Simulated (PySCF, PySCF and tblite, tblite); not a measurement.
**C₃H₉BFN: a path driven as rotation about a bond, and NMR exchange**

Aim: the barrier and rate of rotation about a bond in C₃H₉BFN (`CB(F)N(C)C`), and what it does to NMR lines.

Programs: PySCF 2.14.0 with density-fitted response routines of our own, and tblite 0.8.0. All values are computed, except where a source is named. Atoms count from 0 throughout.

## Step 1: The starting structure

15 atoms, charge 0, multiplicity 1; geometry from: force field or distance geometry start.

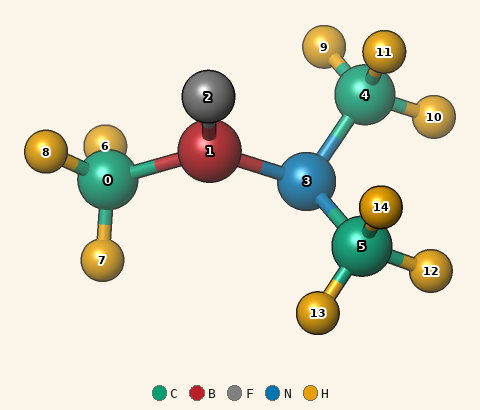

The starting geometry (carbon teal, boron red, fluorine grey, nitrogen blue, hydrogen amber), atoms numbered.

## Step 2: GFN2-xTB relaxation, start minimum

What the job is given:

```
{"job": {"xc": "GFN2-xTB", "basis": "xTB", "kind": "relax"}, "charge": 0, "multiplicity": 1}
C      2.254500    -0.123800     0.272300
B      0.838600     0.248600    -0.381700
F      0.802700     0.994300    -1.602800
N     -0.453700    -0.198600     0.310800
C     -1.259500     0.966000     0.690400
C     -1.219900    -1.089300    -0.577400
H      2.312200     0.324300     1.284900
H      2.350400    -1.219100     0.347900
H      3.070400     0.278600    -0.355900
H     -0.694400     1.625100     1.381100
H     -2.179000     0.643400     1.218800
H     -1.562700     1.551500    -0.213300
H     -2.136900    -1.447100    -0.050100
H     -0.609700    -1.988900    -0.836900
H     -1.517400    -0.557100    -1.510000
```

Launch:

```sh
> OMP_NUM_THREADS=1 python ens_run.py task.json out
```

The driver reads the study from task.json and runs its stages one after another.

Standard output:

```text
step      E/eV     max force
  0    -542.38788    2.758
  1    -542.57206    1.764
  2    -542.67304    1.635
  3    -542.70302    0.410
  4    -542.71583    0.244
  5    -542.72620    0.252
  6    -542.73370    0.275
  7    -542.73821    0.141
  8    -542.73970    0.130
  9    -542.74073    0.122
 10    -542.74174    0.089
 11    -542.74255    0.089
 12    -542.74322    0.096
 13    -542.74392    0.100
 14    -542.74476    0.092
 15    -542.74562    0.073
 16    -542.74634    0.075
 17    -542.74695    0.075
 18    -542.74747    0.062
 19    -542.74783    0.041
 20    -542.74803    0.042
 21    -542.74816    0.034
 22    -542.74833    0.053
 23    -542.74855    0.058
 24    -542.74882    0.043
 25    -542.74907    0.045
 26    -542.74934    0.050
 27    -542.74967    0.058
 28    -542.75004    0.053
 29    -542.75030    0.032
 30    -542.75040    0.021
 31    -542.75045    0.018
 32    -542.75050    0.016
 33    -542.75057    0.023
 34    -542.75066    0.032
 35    -542.75080    0.037
 36    -542.75102    0.058
 37    -542.75134    0.067
 38    -542.75166    0.050
 39    -542.75187    0.031
 40    -542.75199    0.028
 41    -542.75211    0.030
 42    -542.75232    0.047
 43    -542.75267    0.058
 44    -542.75318    0.058
 45    -542.75385    0.077
 46    -542.75481    0.091
 47    -542.75665    0.134
 48    -542.75992    0.261
 49    -542.73510    0.756
 50    -542.77822    0.405
 51    -542.79838    0.424
 52    -542.62357    1.703
 53    -542.77765    0.454
 54    -542.76480    0.331
 55    -542.79460    0.617
 56    -542.76588    0.322
 57    -542.71620    1.008
 58    -542.77342    0.312
 59    -542.79362    0.496
 60    -542.82676    0.842
 61    -542.60947    2.175
 62    -542.85564    0.916
 63    -542.80112    0.802
 64    -542.85396    0.952
 65    -542.90145    1.057
 66    -542.93369    1.059
 67    -542.98025    1.122
 68    -543.07360    1.138
 69    -543.18162    0.925
 70    -543.26387    0.670
 71    -543.32673    0.660
 72    -543.31538    1.080
 73    -543.34025    0.709
 74    -543.37338    0.414
 75    -543.38974    0.316
 76    -543.41758    0.458
 77    -543.43839    0.481
 78    -543.45820    0.487
 79    -543.47563    0.444
 80    -543.51481    0.383
 81    -543.55651    0.411
 82    -543.57769    0.365
 83    -543.59317    0.366
 84    -543.60662    0.332
 85    -543.61627    0.226
 86    -543.62323    0.254
 87    -543.62660    0.197
 88    -543.62932    0.203
 89    -543.63090    0.187
 90    -543.63185    0.164
 91    -543.63254    0.193
 92    -543.63313    0.195
 93    -543.63347    0.187
 94    -543.63356    0.170
 95    -543.63354    0.168
 96    -543.63357    0.170
 97    -543.63359    0.170
 98    -543.63371    0.170
 99    -543.63391    0.169
100    -543.63443    0.178
101    -543.63548    0.190
102    -543.63756    0.222
103    -543.64102    0.278
104    -543.64640    0.306
105    -543.65521    0.277
106    -543.66548    0.245
107    -543.67011    0.499
108    -543.67440    0.390
109    -543.68934    0.178
110    -543.69348    0.140
111    -543.69801    0.197
112    -543.70019    0.169
113    -543.70305    0.126
114    -543.70450    0.079
115    -543.70554    0.105
116    -543.70612    0.093
117    -543.70674    0.088
118    -543.70730    0.091
119    -543.70786    0.078
120    -543.70870    0.074
121    -543.70967    0.084
122    -543.71052    0.087
123    -543.71140    0.110
124    -543.71285    0.117
125    -543.71495    0.101
126    -543.71646    0.074
127    -543.71686    0.066
128    -543.71719    0.052
129    -543.71731    0.028
130    -543.71742    0.018
131    -543.71750    0.020
132    -543.71755    0.016
133    -543.71758    0.012
134    -543.71761    0.015
135    -543.71765    0.016
136    -543.71769    0.016
137    -543.71772    0.012
138    -543.71775    0.011
139    -543.71777    0.011
140    -543.71780    0.013
141    -543.71782    0.014
142    -543.71785    0.013
143    -543.71786    0.011
144    -543.71788    0.013
145    -543.71790    0.012
146    -543.71793    0.014
147    -543.71796    0.016
148    -543.71801    0.018
149    -543.71807    0.025
150    -543.71818    0.034
151    -543.71835    0.037
152    -543.71857    0.040
153    -543.71883    0.048
154    -543.71906    0.043
155    -543.71927    0.035
156    -543.71946    0.040
157    -543.71949    0.063
158    -543.71971    0.025
159    -543.71980    0.020
160    -543.71999    0.028
161    -543.72010    0.035
162    -543.72028    0.044
163    -543.72050    0.035
164    -543.72061    0.042
165    -543.72073    0.030
166    -543.72084    0.027
167    -543.72102    0.023
168    -543.72112    0.026
169    -543.72142    0.041
170    -543.72195    0.070
171    -543.72239    0.083
172    -543.72272    0.129
173    -543.72391    0.158
174    -543.72497    0.089
175    -543.72642    0.140
176    -543.72825    0.111
177    -543.73021    0.114
178    -543.73173    0.103
179    -543.72681    0.392
180    -543.73366    0.071
181    -543.73447    0.051
182    -543.73534    0.169
183    -543.73613    0.058
184    -543.73644    0.044
185    -543.73692    0.032
186    -543.73705    0.038
187    -543.73725    0.040
188    -543.73737    0.035
189    -543.73745    0.029
190    -543.73753    0.029
191    -543.73758    0.029
192    -543.73765    0.021
193    -543.73773    0.018
194    -543.73780    0.017
195    -543.73788    0.024
196    -543.73796    0.020
197    -543.73803    0.025
198    -543.73811    0.022
199    -543.73819    0.021
200    -543.73829    0.021
201    -543.73841    0.023
202    -543.73853    0.022
203    -543.73863    0.020
204    -543.73869    0.019
205    -543.73872    0.017
206    -543.73875    0.012
207    -543.73876    0.008
208    -543.73877    0.007
209    -543.73878    0.006
210    -543.73879    0.006
211    -543.73879    0.004
212    -543.73879    0.003
```

Relaxing gained 1.351 eV and moved the atoms by 0.97 Å on average (rms).

## Step 3: Relaxed scan, rotation

What the job is given:

```
{"job": {"xc": "GFN2-xTB", "basis": "xTB", "coordinate": [["t", [0, 1, 3, 4], 0.25], ["t", [0, 1, 3, 5], 0.25], ["t", [2, 1, 3, 4], 0.25], ["t", [2, 1, 3, 5], 0.25]], "kind": "drive"}, "charge": 0, "multiplicity": 1}
C      2.106788     0.241347     0.427133
B      0.900604    -0.492683    -0.302077
F      1.181887    -1.532656    -1.112082
N     -0.439021    -0.147159    -0.170572
C     -0.928899     0.935098     0.651493
C     -1.509382    -0.844676    -0.852598
H      2.015427     0.193162     1.510173
H      3.054098    -0.218028     0.158741
H      2.166018     1.293411     0.156524
H     -0.101884     1.433463     1.147038
H     -1.618728     0.553021     1.410448
H     -1.466500     1.664915     0.038095
H     -2.209667    -1.268043    -0.126294
H     -1.096726    -1.647427    -1.456493
H     -2.058429    -0.155755    -1.501441
```

Standard output:

```text
point  coordinate     E/eV
  0     14.200     -543.69364
  1     28.400     -543.56191
  2     42.800     -543.35243
  3     57.600     -543.08942
  4     73.500     -542.85007
  5     89.900     -542.74560
  6    106.400     -542.83420
  7    122.400     -543.08508
  8    137.200     -543.34976
  9    151.600     -543.56079
 10    165.800     -543.69174
 11    180.000     -543.73509
```

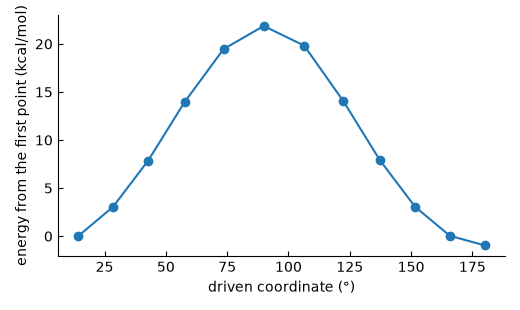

Energy along the scan.

## Step 4: Nudged elastic band, leg 1

Changed since step 3:

```diff
@@ -1,2 +1,2 @@
-{"job": {"xc": "GFN2-xTB", "basis": "xTB", "coordinate": [["t", [0, 1, 3, 4], 0.25], ["t", [0, 1, 3, 5], 0.25], ["t", [2, 1, 3, 4], 0.25], ["t", [2, 1, 3, 5], 0.25]], "kind": "drive"}, "charge": 0, "multiplicity": 1}
+{"job": {"xc": "GFN2-xTB", "basis": "xTB", "kind": "neb"}, "charge": 0, "multiplicity": 1}
 C      2.106788     0.241347     0.427133
```

Standard output:

```text
image   E - E0 / eV
  0       0.0000
  1       0.1585
  2       0.6221
  3       0.9896
  4       0.6246
  5       0.1554
  6       0.0001
```

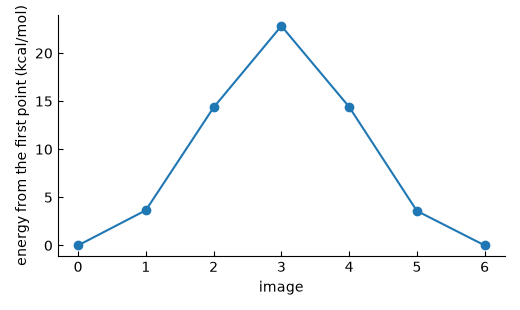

Energy along the band.

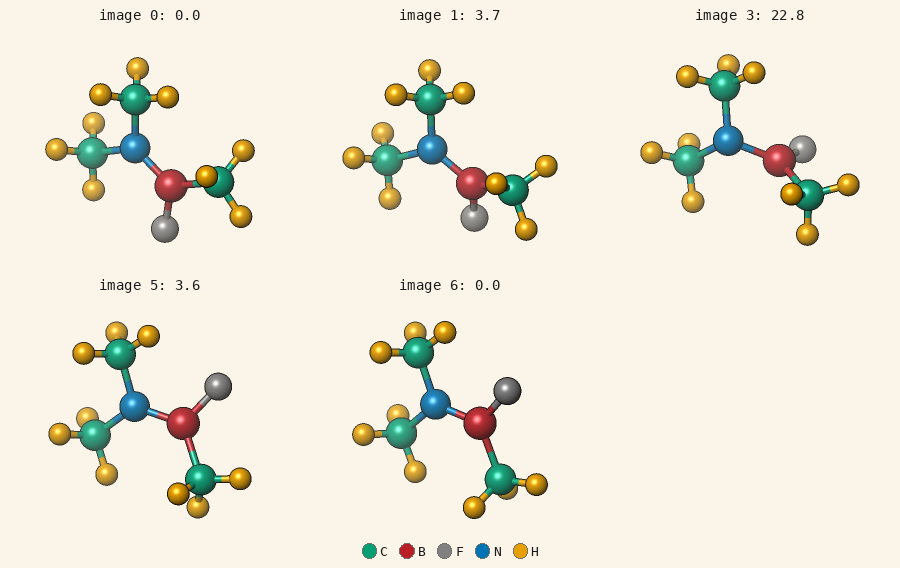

Images along the band, with energies in kcal/mol.

## Step 5: Saddle search, leg 1

What the job is given:

```
{"job": {"xc": "GFN2-xTB", "basis": "xTB", "kind": "saddle"}, "charge": 0, "multiplicity": 1}
C      2.205918    -0.180730     0.378948
B      0.870623     0.165502    -0.385494
F      0.963133     0.675536    -1.613362
N     -0.459525    -0.063377     0.183411
C     -1.240344     1.129894     0.460417
C     -1.257022    -1.092799    -0.460471
H      2.052333    -0.337617     1.441019
H      2.630799    -1.097251    -0.028951
H      2.958555     0.592028     0.240549
H     -0.612817     1.854471     0.975931
H     -2.075684     0.860683     1.110177
H     -1.642463     1.597955    -0.450645
H     -2.065414    -1.384932     0.213634
H     -0.630158    -1.961079    -0.653981
H     -1.697933    -0.758285    -1.411182
```

Standard output:

```text
step      E/eV     max force
  0    -542.74919   0.0108
  1    -542.74978   0.1386
  2    -542.75005   0.0207
  3    -542.75032   0.0272
  4    -542.75039   0.0230
  5    -542.75040   0.0617
  6    -542.75048   0.0054
  7    -542.75055   0.0283
  8    -542.75052   0.0035
lowest wavenumbers (cm-1): -142.6 17.5 139.7 142.2 199.2 221.5
```

Point group C1; 1 imaginary mode, 143i cm⁻¹, carried by F2, C4, C5, C0. Steps downhill from it reached both ends.

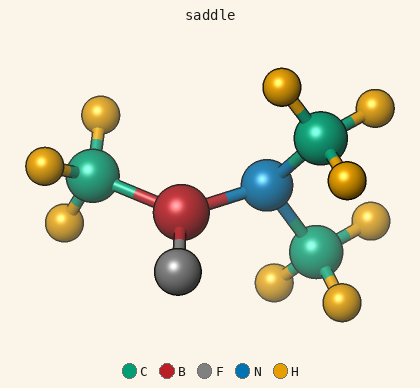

The saddle point.

## Step 6: Saddle search, other pyramid

What the job is given:

```
{"job": {"xc": "GFN2-xTB", "basis": "xTB", "kind": "saddle"}, "charge": 0, "multiplicity": 1}
C      2.209554    -0.175670     0.368744
B      0.865159     0.170242    -0.378648
F      0.943112     0.696239    -1.600748
N     -0.461312    -0.071578     0.196591
C     -0.798378    -1.469821     0.406145
C     -0.802596     0.744991     1.349146
H      2.075662    -0.297582     1.438158
H      2.607495    -1.113445    -0.017782
H      2.973041     0.577920     0.190011
H     -0.569646    -2.029621    -0.498933
H     -1.868772    -1.547210     0.607290
H     -0.250415    -1.920845     1.246763
H     -1.872016     0.646020     1.545879
H     -0.582183     1.786886     1.124164
H     -0.251557     0.456624     2.256710
```

Standard output:

```text
step      E/eV     max force
  0    -542.71576   0.3640
  1    -542.72579   0.1664
  2    -542.72823   0.0874
  3    -542.72861   0.0170
  4    -542.72872   0.0153
  5    -542.72783   0.1776
  6    -542.72889   0.0243
  7    -542.72896   0.0534
  8    -542.72897   0.0079
  9    -542.72905   0.0148
 10    -542.72912   0.0185
 11    -542.72920   0.0102
 12    -542.72925   0.0288
 13    -542.72924   0.0037
lowest wavenumbers (cm-1): -149.5 45.8 139.7 148.0 199.9 216.0
```

Point group C1; 1 imaginary mode, 150i cm⁻¹, carried by F2, C0, C4, C5. Steps downhill from it reached both ends.

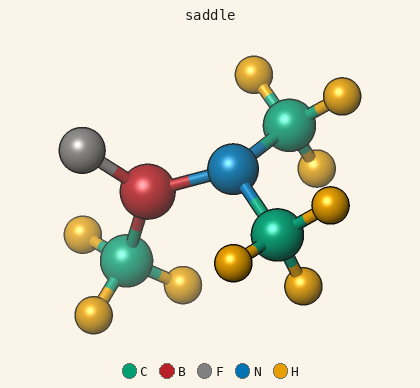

The saddle point.

## Step 7: Shieldings, start: PBE0/pcSseg-1 in benzene

What the job is given:

```
{"job": {"kind": "nmr", "xc": "PBE0", "basis": "pcSseg-1", "solvent": "benzene", "pop": false}, "charge": 0, "multiplicity": 1}
C      2.106788     0.241347     0.427133
B      0.900604    -0.492683    -0.302077
F      1.181887    -1.532656    -1.112082
N     -0.439021    -0.147159    -0.170572
C     -0.928899     0.935098     0.651493
C     -1.509382    -0.844676    -0.852598
H      2.015427     0.193162     1.510173
H      3.054098    -0.218028     0.158741
H      2.166018     1.293411     0.156524
H     -0.101884     1.433463     1.147038
H     -1.618728     0.553021     1.410448
H     -1.466500     1.664915     0.038095
H     -2.209667    -1.268043    -0.126294
H     -1.096726    -1.647427    -1.456493
H     -2.058429    -0.155755    -1.501441
```

Standard output:

```text
coarse grid: 12072 points
cycle   1  E = -298.8239618167  dE =  4.918e-01  |g| = 5.417e-01  |ddm| = 3.138e+00
cycle   2  E = -298.8076676941  dE =  1.629e-02  |g| = 6.692e-01  |ddm| = 7.896e-01
cycle   3  E = -298.8814096507  dE = -7.374e-02  |g| = 6.513e-02  |ddm| = 4.201e-01
cycle   4  E = -298.8820793654  dE = -6.697e-04  |g| = 2.573e-02  |ddm| = 5.509e-02
cycle   5  E = -298.8822093793  dE = -1.300e-04  |g| = 5.774e-03  |ddm| = 1.886e-02
cycle   6  E = -298.8822148904  dE = -5.511e-06  |g| = 2.591e-03  |ddm| = 4.730e-03
final grid: 115776 points
cycle   7  E = -298.9183916254  dE = -4.290e-05  |g| = 9.278e-03  |ddm| = 2.364e-02
cycle   8  E = -298.9183795250  dE =  1.210e-05  |g| = 1.191e-02  |ddm| = 1.481e-02
cycle   9  E = -298.9184113945  dE = -3.187e-05  |g| = 1.532e-03  |ddm| = 8.418e-03
cycle  10  E = -298.9184118505  dE = -4.560e-07  |g| = 1.795e-04  |ddm| = 9.435e-04
cycle  11  E = -298.9184118552  dE = -4.752e-09  |g| = 8.141e-05  |ddm| = 1.506e-04
cycle  12  E = -298.9184118564  dE = -1.132e-09  |g| = 2.107e-05  |ddm| = 5.812e-05
cycle  13  E = -298.9184118564  dE = -7.196e-11  |g| = 4.109e-06  |ddm| = 1.450e-05
converged SCF energy = -298.9184118564

GIAO shielding tensors (ppm)
atom      isotropic    diamagn.    paramagn.     s11        s22        s33       span
  0 C      189.668     254.891     -65.223    184.650    187.522    196.831     12.181
  1 B       70.393     194.134    -123.741     37.652     84.739     88.788     51.136
  2 F      278.321     471.388    -193.067    150.640    263.973    420.348    269.708
  3 N      170.832     325.903    -155.071     75.136    212.609    224.753    149.617
  4 C      146.880     246.962    -100.082    126.833    130.137    183.671     56.838
  5 C      149.794     244.898     -95.104    125.003    139.407    184.972     59.969
  6 H       31.340      31.858      -0.518     26.923     29.846     37.253     10.330
  7 H       31.482      29.919       1.563     26.856     29.182     38.408     11.552
  8 H       31.340      31.856      -0.516     26.917     29.850     37.252     10.335
  9 H       28.595      32.069      -3.474     23.418     29.615     32.751      9.333
 10 H       29.118      30.231      -1.113     25.303     26.618     35.431     10.129
 11 H       29.115      30.223      -1.108     25.298     26.614     35.431     10.133
 12 H       29.328      29.073       0.255     25.066     26.945     35.973     10.907
 13 H       27.868      29.742      -1.874     22.630     28.338     32.635     10.005
 14 H       29.328      29.068       0.260     25.066     26.943     35.974     10.908
```

Wall time 15 s (1 thread of Arm Neoverse V1, shared host); peak memory 0.82 GiB.

In short: HOMO -7.03 eV, LUMO 1.47 eV; dipole 2.56 D.

## Step 8: Shieldings, saddle of leg 1: PBE0/pcSseg-1 in benzene

What the job is given:

```
{"job": {"kind": "nmr", "xc": "PBE0", "basis": "pcSseg-1", "solvent": "benzene", "pop": false}, "charge": 0, "multiplicity": 1}
C      2.209554    -0.175670     0.368744
B      0.865159     0.170242    -0.378648
F      0.943112     0.696239    -1.600748
N     -0.461312    -0.071578     0.196591
C     -1.242476     1.122807     0.471972
C     -1.253641    -1.094809    -0.464359
H      2.075662    -0.297582     1.438158
H      2.607495    -1.113445    -0.017782
H      2.973041     0.577920     0.190011
H     -0.621003     1.837602     1.008348
H     -2.090913     0.850387     1.102949
H     -1.624721     1.604043    -0.440513
H     -2.104767    -1.345960     0.171775
H     -0.642282    -1.985069    -0.600084
H     -1.632906    -0.775127    -1.446415
```

Standard output:

```text
coarse grid: 12072 points
cycle   1  E = -298.7791527278  dE =  4.606e-01  |g| = 5.657e-01  |ddm| = 3.170e+00
cycle   2  E = -298.7559513004  dE =  2.320e-02  |g| = 7.140e-01  |ddm| = 8.924e-01
cycle   3  E = -298.8427151824  dE = -8.676e-02  |g| = 7.053e-02  |ddm| = 4.847e-01
cycle   4  E = -298.8435170844  dE = -8.019e-04  |g| = 2.635e-02  |ddm| = 5.857e-02
cycle   5  E = -298.8436506584  dE = -1.336e-04  |g| = 5.342e-03  |ddm| = 1.928e-02
cycle   6  E = -298.8436550453  dE = -4.387e-06  |g| = 2.488e-03  |ddm| = 5.136e-03
final grid: 115776 points
cycle   7  E = -298.8802211680  dE = -3.903e-05  |g| = 9.124e-03  |ddm| = 2.156e-02
cycle   8  E = -298.8802117811  dE =  9.387e-06  |g| = 1.129e-02  |ddm| = 1.716e-02
cycle   9  E = -298.8802408864  dE = -2.911e-05  |g| = 1.182e-03  |ddm| = 9.579e-03
cycle  10  E = -298.8802411388  dE = -2.524e-07  |g| = 1.849e-04  |ddm| = 7.830e-04
cycle  11  E = -298.8802411439  dE = -5.110e-09  |g| = 7.235e-05  |ddm| = 1.468e-04
cycle  12  E = -298.8802411447  dE = -8.630e-10  |g| = 2.106e-05  |ddm| = 5.218e-05
converged SCF energy = -298.8802411447

GIAO shielding tensors (ppm)
atom      isotropic    diamagn.    paramagn.     s11        s22        s33       span
  0 C      183.623     254.926     -71.303    174.251    177.761    198.856     24.606
  1 B       53.712     193.647    -139.936      3.325     77.837     79.973     76.648
  2 F      205.232     471.705    -266.472     -5.486    180.550    440.633    446.119
  3 N      234.474     325.800     -91.326    192.731    238.597    272.094     79.363
  4 C      149.398     246.076     -96.677    121.164    141.818    185.214     64.050
  5 C      148.782     246.134     -97.352    121.151    139.936    185.260     64.109
  6 H       31.201      32.203      -1.002     26.936     30.128     36.539      9.604
  7 H       31.066      30.117       0.949     27.733     28.394     37.071      9.338
  8 H       31.232      29.765       1.468     27.199     28.791     37.707     10.508
  9 H       29.065      30.381      -1.317     24.586     27.092     35.515     10.929
 10 H       29.342      29.836      -0.493     24.922     27.163     35.941     11.019
 11 H       29.329      29.812      -0.483     24.516     27.708     35.762     11.247
 12 H       29.342      29.886      -0.543     24.997     27.123     35.906     10.909
 13 H       29.095      30.555      -1.461     24.521     27.228     35.536     11.015
 14 H       29.314      29.856      -0.542     24.558     27.654     35.730     11.172
```

It took 19 s on 1 thread of Arm Neoverse V1, shared host; peak memory 0.83 GiB.

This run: HOMO -6.18 eV, LUMO -0.02 eV; dipole 0.77 D.

Orbitals, density, ELF and potential are computed afterwards from the orbital file.

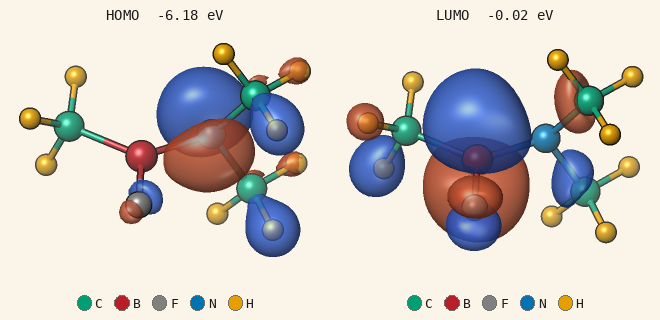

Frontier orbitals at PBE0/pcSseg-1; each surface holds 70 % of the orbital's density, blue and red mark the sign.

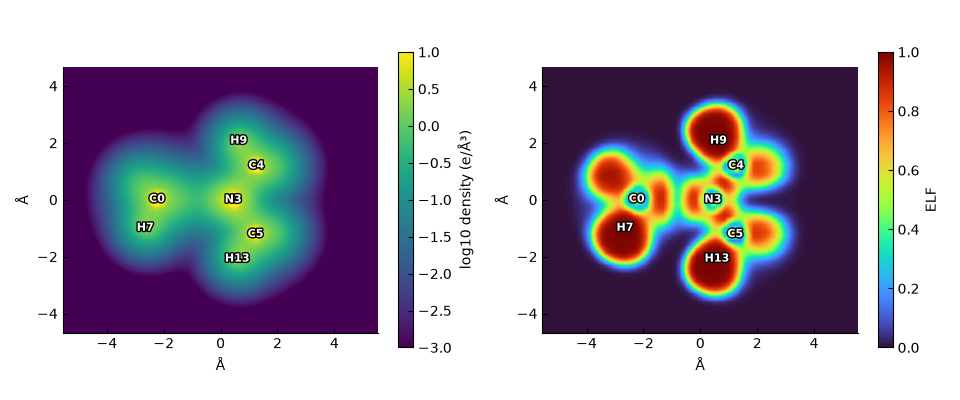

Density (left) and ELF (right) in a plane through or near 7 of the atoms.

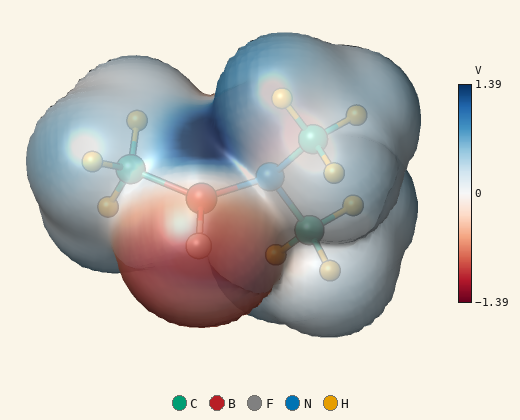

Electrostatic potential on the surface of density 0.002 e/bohr³; red is low, blue high. It runs from -1.26 V near N3 to 1.39 V near B1.

(Continued in part 2 of 2.)
